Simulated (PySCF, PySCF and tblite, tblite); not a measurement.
# C₂H₁₁AsOSi₂: a path driven as pyramidal inversion, and NMR exchange

How fast is pyramidal inversion in C₂H₁₁AsOSi₂ (`C[C@@H]([SiH2]O)[AsH][SiH3]`), and when do the exchanging lines merge?

Programs: PySCF 2.14.0 with density-fitted response routines of our own, and tblite 0.8.0. All values are computed, except where a source is named. Atoms count from 0 throughout.

## Step 1: The starting structure

17 atoms, charge 0, multiplicity 1; geometry from: force field or distance geometry start.

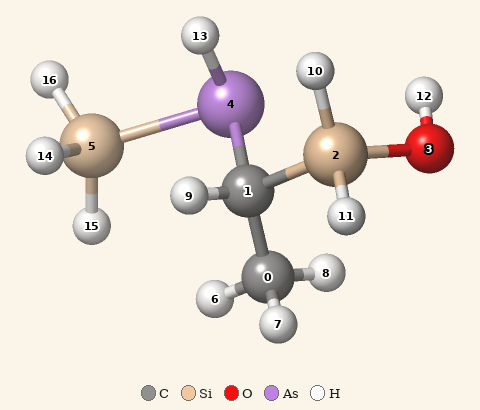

The starting geometry (carbon grey, silicon light orange, oxygen red, arsenic purple, hydrogen white), atoms numbered.

## Step 2: GFN2-xTB relaxation, start minimum

The job: settings as JSON, then the geometry in Å.

```
{"job": {"xc": "GFN2-xTB", "basis": "xTB", "kind": "relax"}, "charge": 0, "multiplicity": 1}
C     -0.331000    -1.106200    -1.194100
C     -0.219300     0.191400    -0.397900
Si    -1.855600     1.072200    -0.312600
O     -3.051400     0.065600     0.386700
As     0.386400    -0.208900     1.463000
Si     2.626400    -0.394000     0.869600
H      0.648600    -1.601300    -1.267600
H     -0.682300    -0.876300    -2.220000
H     -1.052400    -1.801800    -0.706500
H      0.510000     0.862100    -0.878200
H     -1.729200     2.303400     0.477700
H     -2.287300     1.425400    -1.678700
H     -2.839200     0.057900     1.371500
H      0.556900     1.307000     1.805100
H      3.005500     0.736100     0.000500
H      2.850400    -1.662700     0.178700
H      3.456400    -0.357800     2.092900
```

Run with:

```bash
OMP_NUM_THREADS=1 python ens_run.py task.json out
```

One launch serves the whole session.

The program printed:

```text
step      E/eV     max force
  0    -539.12286    2.692
  1    -539.28795    1.273
  2    -539.33168    0.642
  3    -539.34649    0.584
  4    -539.36910    0.329
  5    -539.37614    0.277
  6    -539.39236    0.232
  7    -539.39838    0.206
  8    -539.40430    0.224
  9    -539.40881    0.192
 10    -539.41448    0.187
 11    -539.41919    0.166
 12    -539.42267    0.141
 13    -539.42495    0.118
 14    -539.42678    0.110
 15    -539.42850    0.108
 16    -539.43019    0.093
 17    -539.43179    0.110
 18    -539.43314    0.108
 19    -539.43410    0.075
 20    -539.43473    0.090
 21    -539.43532    0.091
 22    -539.43595    0.068
 23    -539.43647    0.044
 24    -539.43679    0.048
 25    -539.43703    0.057
 26    -539.43730    0.053
 27    -539.43764    0.045
 28    -539.43794    0.044
 29    -539.43813    0.035
 30    -539.43829    0.039
 31    -539.43851    0.037
 32    -539.43875    0.041
 33    -539.43897    0.036
 34    -539.43911    0.035
 35    -539.43924    0.033
 36    -539.43938    0.032
 37    -539.43952    0.034
 38    -539.43963    0.026
 39    -539.43971    0.025
 40    -539.43981    0.038
 41    -539.43998    0.055
 42    -539.44023    0.058
 43    -539.44052    0.040
 44    -539.44072    0.033
 45    -539.44086    0.028
 46    -539.44099    0.041
 47    -539.44115    0.042
 48    -539.44132    0.031
 49    -539.44144    0.025
 50    -539.44152    0.022
 51    -539.44159    0.025
 52    -539.44167    0.022
 53    -539.44174    0.023
 54    -539.44181    0.029
 55    -539.44190    0.032
 56    -539.44201    0.035
 57    -539.44214    0.036
 58    -539.44226    0.024
 59    -539.44235    0.024
 60    -539.44243    0.029
 61    -539.44254    0.034
 62    -539.44267    0.036
 63    -539.44279    0.025
 64    -539.44288    0.023
 65    -539.44294    0.021
 66    -539.44300    0.019
 67    -539.44306    0.016
 68    -539.44311    0.016
 69    -539.44315    0.016
 70    -539.44318    0.016
 71    -539.44323    0.017
 72    -539.44328    0.017
 73    -539.44334    0.018
 74    -539.44339    0.019
 75    -539.44345    0.017
 76    -539.44351    0.019
 77    -539.44357    0.017
 78    -539.44362    0.014
 79    -539.44366    0.017
 80    -539.44372    0.020
 81    -539.44380    0.023
 82    -539.44390    0.029
 83    -539.44401    0.026
 84    -539.44408    0.017
 85    -539.44411    0.013
 86    -539.44413    0.014
 87    -539.44417    0.020
 88    -539.44423    0.021
 89    -539.44430    0.021
 90    -539.44436    0.016
 91    -539.44441    0.016
 92    -539.44446    0.014
 93    -539.44450    0.014
 94    -539.44454    0.016
 95    -539.44457    0.015
 96    -539.44460    0.012
 97    -539.44462    0.013
 98    -539.44465    0.012
 99    -539.44467    0.010
100    -539.44468    0.008
101    -539.44469    0.008
102    -539.44471    0.008
103    -539.44472    0.009
104    -539.44472    0.005
105    -539.44473    0.005
106    -539.44473    0.004
107    -539.44473    0.005
108    -539.44473    0.004
109    -539.44474    0.004
110    -539.44474    0.004
111    -539.44474    0.004
112    -539.44474    0.004
113    -539.44475    0.005
114    -539.44475    0.006
115    -539.44475    0.005
116    -539.44476    0.005
117    -539.44476    0.005
118    -539.44477    0.006
119    -539.44477    0.008
120    -539.44478    0.007
121    -539.44479    0.006
122    -539.44479    0.005
123    -539.44479    0.004
124    -539.44480    0.004
125    -539.44480    0.007
126    -539.44481    0.006
127    -539.44482    0.005
128    -539.44482    0.004
129    -539.44482    0.004
130    -539.44483    0.005
131    -539.44483    0.005
132    -539.44483    0.005
133    -539.44484    0.005
134    -539.44484    0.005
135    -539.44484    0.006
136    -539.44485    0.006
137    -539.44485    0.005
138    -539.44486    0.005
139    -539.44486    0.006
140    -539.44487    0.008
141    -539.44488    0.011
142    -539.44489    0.011
143    -539.44491    0.010
144    -539.44492    0.009
145    -539.44494    0.010
146    -539.44496    0.009
147    -539.44497    0.008
148    -539.44498    0.009
149    -539.44500    0.013
150    -539.44502    0.014
151    -539.44504    0.013
152    -539.44505    0.007
153    -539.44506    0.005
154    -539.44506    0.007
155    -539.44507    0.009
156    -539.44508    0.008
157    -539.44508    0.005
158    -539.44509    0.006
159    -539.44509    0.008
160    -539.44510    0.008
161    -539.44510    0.006
162    -539.44511    0.004
163    -539.44511    0.004
164    -539.44511    0.006
165    -539.44511    0.006
166    -539.44512    0.004
167    -539.44512    0.002
```

The energy fell by 0.322 eV, and the atoms moved 0.20 Å (root mean square).

## Step 3: Relaxed scan, inversion

The job: settings as JSON, then the geometry in Å.

```
{"job": {"xc": "GFN2-xTB", "basis": "xTB", "coordinate": [["t", [13, 1, 5, 4], 0.3333333333333333], ["t", [1, 5, 13, 4], 0.3333333333333333], ["t", [5, 13, 1, 4], 0.3333333333333333]], "kind": "drive"}, "charge": 0, "multiplicity": 1}
C     -0.301042    -1.009441    -1.269415
C     -0.246769     0.256381    -0.419273
Si    -1.943108     1.123636    -0.318611
O     -2.983242     0.226298     0.548043
As     0.372234    -0.227694     1.425796
Si     2.629702    -0.452570     0.926070
H      0.675133    -1.500562    -1.309896
H     -0.609152    -0.784776    -2.290514
H     -1.018216    -1.718742    -0.851179
H      0.481858     0.947005    -0.856415
H     -1.751424     2.444957     0.297259
H     -2.608700     1.179828    -1.614649
H     -2.738865    -0.104757     1.410506
H      0.551939     1.209015     1.864850
H      3.099744     0.467189    -0.122270
H      2.920297    -1.816699     0.455487
H      3.462614    -0.227036     2.114301
```

The program printed:

```text
point  coordinate     E/eV
  0     42.900     -539.28736
  1     31.400     -538.86559
  2     18.600     -538.31241
  3      2.600     -537.74062
  4    -18.900     -538.30895
  5    -31.500     -538.88454
  6    -42.600     -539.30344
  7    -51.200     -539.43845
```

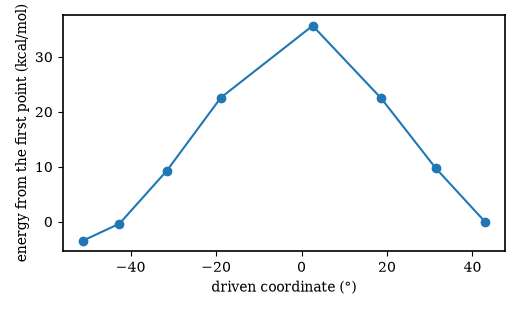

Energy along the scan.

## Step 4: Nudged elastic band, leg 1

The job, as its differences from that of step 3:

```diff
@@ -1,2 +1,2 @@
-{"job": {"xc": "GFN2-xTB", "basis": "xTB", "coordinate": [["t", [13, 1, 5, 4], 0.3333333333333333], ["t", [1, 5, 13, 4], 0.3333333333333333], ["t", [5, 13, 1, 4], 0.3333333333333333]], "kind": "drive"}, "charge": 0, "multiplicity": 1}
+{"job": {"xc": "GFN2-xTB", "basis": "xTB", "kind": "neb"}, "charge": 0, "multiplicity": 1}
 C     -0.301042    -1.009441    -1.269415
```

The program printed:

```text
image   E - E0 / eV
  0       0.0000
  1       0.0966
  2       2.6274
  3       0.1327
  4       0.0545
  5       0.0172
  6       0.0036
```

The run did not converge, so its numbers are no properties of the molecule.

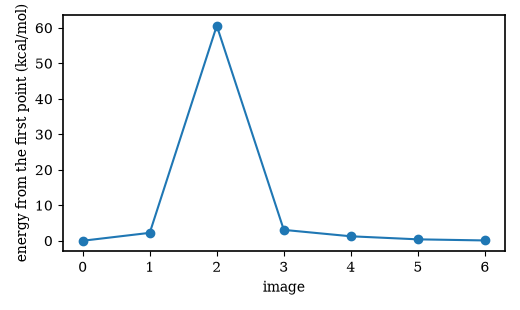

Energy along the band.

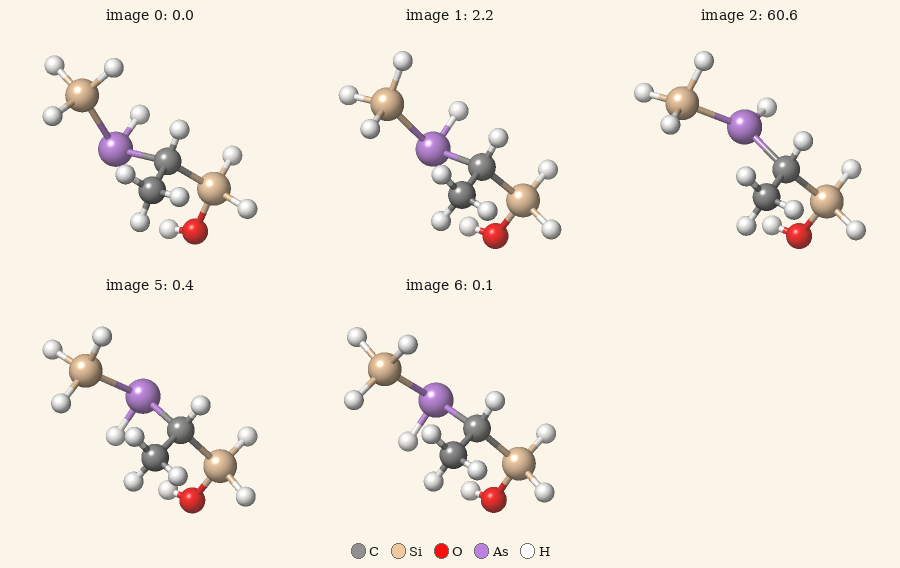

Images along the band, with energies in kcal/mol.

## Step 5: Saddle search, leg 1

The job: settings as JSON, then the geometry in Å.

```
{"job": {"xc": "GFN2-xTB", "basis": "xTB", "kind": "saddle"}, "charge": 0, "multiplicity": 1}
C     -0.354341    -0.952578    -1.324340
C     -0.339163     0.461844    -0.758026
Si    -2.084936     1.088577    -0.304807
O     -2.749744     0.123628     0.815842
As     0.833574     0.454063     0.860354
Si     2.839401    -0.514690     1.039933
H      0.662633    -1.316654    -1.494962
H     -0.892892    -0.984371    -2.271361
H     -0.841949    -1.636327    -0.628571
H      0.093360     1.130889    -1.511921
H     -1.978846     2.469190     0.185370
H     -3.000290     0.945183    -1.430947
H     -2.229203    -0.177014     1.559867
H      0.245541     1.281153     1.935230
H      4.090596     0.144754     0.585686
H      2.731637    -1.757672     0.264814
H      2.974622    -0.759975     2.477840
```

The program printed:

```text
step      E/eV     max force
  0    -537.74062   1.2591
  1    -537.69538   0.4120
  2    -537.69255   0.1288
  3    -537.69428   0.0850
  4    -537.69474   0.1438
  5    -537.69668   0.1306
  6    -537.69988   0.0492
  7    -537.70199   0.0397
  8    -537.70387   0.0770
  9    -537.70317   0.0149
 10    -537.70438   0.0225
 11    -537.70541   0.0188
 12    -537.70668   0.0401
 13    -537.70820   0.0327
 14    -537.70967   0.0656
 15    -537.70898   0.0068
 16    -537.70978   0.0100
 17    -537.71072   0.0130
 18    -537.71155   0.0171
 19    -537.71237   0.0232
 20    -537.71288   0.0263
 21    -537.71357   0.0077
 22    -537.71424   0.0277
 23    -537.71390   0.0060
 24    -537.71428   0.0073
 25    -537.71461   0.0081
 26    -537.71490   0.0046
 27    -537.71521   0.0140
 28    -537.71545   0.0169
 29    -537.71565   0.0177
 30    -537.71581   0.0208
 31    -537.71601   0.0105
 32    -537.71628   0.0314
 33    -537.71614   0.0030
 34    -537.70880   0.3438
 35    -537.72115   0.0252
 36    -537.72290   0.0851
 37    -537.72194   0.0088
 38    -537.72311   0.0145
 39    -537.72438   0.0212
 40    -537.72573   0.0153
 41    -537.72754   0.0305
 42    -537.72936   0.0393
 43    -537.73122   0.0431
 44    -537.73341   0.0432
 45    -537.73660   0.0453
 46    -537.73851   0.1176
 47    -537.73776   0.0315
 48    -537.73923   0.0395
 49    -537.74065   0.0434
 50    -537.74201   0.0337
 51    -537.74368   0.0447
 52    -537.74510   0.0390
 53    -537.74561   0.0857
 54    -537.74579   0.0183
 55    -537.74633   0.0088
 56    -537.74680   0.0283
 57    -537.74660   0.0030
lowest wavenumbers (cm-1): -801.1 29.9 61.5 79.3 105.9 136.0
```

Point group C1; 1 imaginary mode, 801i cm⁻¹, carried by H13, As4. It was not shown to link both ends.

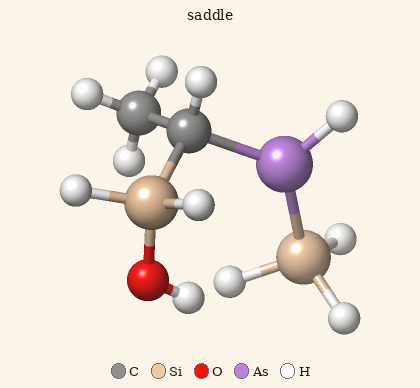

The saddle point.

## Step 6: Shieldings, start: PBE0/pcSseg-1

The job: settings as JSON, then the geometry in Å.

```
{"job": {"kind": "nmr", "xc": "PBE0", "basis": "pcSseg-1", "pop": false}, "charge": 0, "multiplicity": 1}
C     -0.301042    -1.009441    -1.269415
C     -0.246769     0.256381    -0.419273
Si    -1.943108     1.123636    -0.318611
O     -2.983242     0.226298     0.548043
As     0.372234    -0.227694     1.425796
Si     2.629702    -0.452570     0.926070
H      0.675133    -1.500562    -1.309896
H     -0.609152    -0.784776    -2.290514
H     -1.018216    -1.718742    -0.851179
H      0.481858     0.947005    -0.856415
H     -1.751424     2.444957     0.297259
H     -2.608700     1.179828    -1.614649
H     -2.738865    -0.104757     1.410506
H      0.551939     1.209015     1.864850
H      3.099744     0.467189    -0.122270
H      2.920297    -1.816699     0.455487
H      3.462614    -0.227036     2.114301
```

The program printed:

```text
coarse grid: 62888 points
cycle   1  E = -2971.8613181669  dE = -5.058e-01  |g| = 9.958e-01  |ddm| = 3.731e+00
cycle   2  E = -2971.7236254163  dE =  1.377e-01  |g| = 1.220e+00  |ddm| = 1.640e+00
cycle   3  E = -2971.9705800711  dE = -2.470e-01  |g| = 2.064e-01  |ddm| = 1.272e+00
cycle   4  E = -2971.9776020144  dE = -7.022e-03  |g| = 4.966e-02  |ddm| = 1.650e-01
cycle   5  E = -2971.9778427322  dE = -2.407e-04  |g| = 1.561e-02  |ddm| = 4.831e-02
cycle   6  E = -2971.9779016831  dE = -5.895e-05  |g| = 4.310e-03  |ddm| = 2.024e-02
cycle   7  E = -2971.9779061704  dE = -4.487e-06  |g| = 9.594e-04  |ddm| = 4.677e-03
final grid: 129648 points
cycle   8  E = -2971.9779247953  dE =  3.305e-08  |g| = 1.208e-03  |ddm| = 2.961e-03
cycle   9  E = -2971.9779245516  dE =  2.437e-07  |g| = 1.608e-03  |ddm| = 2.900e-03
cycle  10  E = -2971.9779251218  dE = -5.702e-07  |g| = 1.340e-04  |ddm| = 1.570e-03
cycle  11  E = -2971.9779251267  dE = -4.904e-09  |g| = 2.260e-05  |ddm| = 1.659e-04
cycle  12  E = -2971.9779251268  dE = -9.049e-11  |g| = 3.541e-06  |ddm| = 2.218e-05
converged SCF energy = -2971.9779251268

GIAO shielding tensors (ppm)
atom      isotropic    diamagn.    paramagn.     s11        s22        s33       span
  0 C      169.878     248.680     -78.802    155.787    165.931    187.916     32.129
  1 C      165.304     254.368     -89.063    150.747    166.305    178.861     28.114
  2 Si     361.600     879.311    -517.710    330.880    357.259    396.663     65.783
  3 O      323.599     388.790     -65.191    286.993    324.337    359.468     72.475
  4 As    1792.893    2879.179   -1086.286   1603.846   1697.364   2077.471    473.625
  5 Si     423.162     880.104    -456.942    365.169    428.184    476.132    110.964
  6 H       30.342      31.773      -1.432     23.641     30.790     36.593     12.952
  7 H       30.208      30.564      -0.356     25.037     26.895     38.694     13.656
  8 H       30.215      31.533      -1.318     26.304     28.440     35.900      9.596
  9 H       30.276      34.484      -4.209     24.824     29.253     36.750     11.926
 10 H       26.635      29.695      -3.060     22.908     24.856     32.141      9.233
 11 H       26.859      29.154      -2.295     23.168     24.884     32.526      9.358
 12 H       30.435      32.659      -2.224     20.112     28.956     42.236     22.124
 13 H       28.893      31.810      -2.917     21.037     24.709     40.934     19.897
 14 H       27.589      29.272      -1.683     23.623     25.561     33.583      9.960
 15 H       27.478      28.965      -1.487     23.682     25.292     33.460      9.778
 16 H       27.465      28.448      -0.983     23.498     24.698     34.199     10.702
```

Wall time 31 s (1 thread of Arm Neoverse V1, shared host); peak memory 0.83 GiB.

This run: HOMO -7.37 eV, LUMO -0.21 eV; dipole 1.22 D.

(Part 1 of 2 ends here.)
